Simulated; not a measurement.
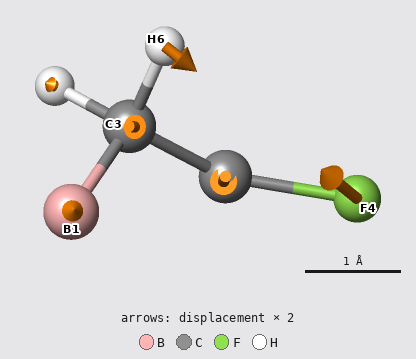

A relaxation of C2H2BF. The starting structure is drawn; orange arrows show the displacements, magnified 2 times. The two geometries are superimposed by the best rigid fit.

Style: ball-and-stick. Shown at a tilt.



Level of theory: RKS PBE-D4/def2-SVP.

Input
```yaml
crystal:
  periodic: [false, false, false]
  atoms:
    - {symbol: B, position_ang: [-0.901405, 0.906231, -0.990088]}
    - {symbol: C, position_ang: [0.097781, -0.983565, 0.053822]}
    - {symbol: C, position_ang: [0.087340, 0.421965, -0.153788]}
    - {symbol: F, position_ang: [-0.379230, -2.011732, 0.893373]}
    - {symbol: H, position_ang: [1.062314, 0.694694, -0.600489]}
    - {symbol: H, position_ang: [0.033201, 0.972417, 0.797171]}
basis:
  gaussian: {orbitals: def2-SVP}
hamiltonian: {xc: pbe, dispersion: d4}
relax: {f_tol: 0.03, max_steps: 250}
```

Command:
```bash
dft run in.yaml --threads 2 --pin off --events-out ev --progress --plain --max-ram 4352MiB
```

Q: What did the optimiser do to the structure, and how much energy did it gain?

A: Over 6 geometry steps the energy falls by 242.6 kJ/mol. The largest force component goes from 6.2 to 0.011 eV/Å. The largest move after the best rigid fit is that of F4, 0.41 Å. Largest moves by element: F 0.41 Å, C 0.33 Å, H 0.22 Å, B 0.13 Å. Some distances before and after: B1–C3 1.383 → 1.577 Å, C2–F4 1.411 → 1.332 Å, C2–C3 1.421 → 1.488 Å, C3–H6 1.100 → 1.124 Å. Bond angles that change, for instance: C3–C2–F4 143.7° → 106.9°, B1–C3–H6 108.2° → 94.1°, B1–C3–H5 107.4° → 100.2°. The run took 16 s on 2 threads of Intel Xeon Platinum 8259CL @ 2.50GHz, on a shared host.
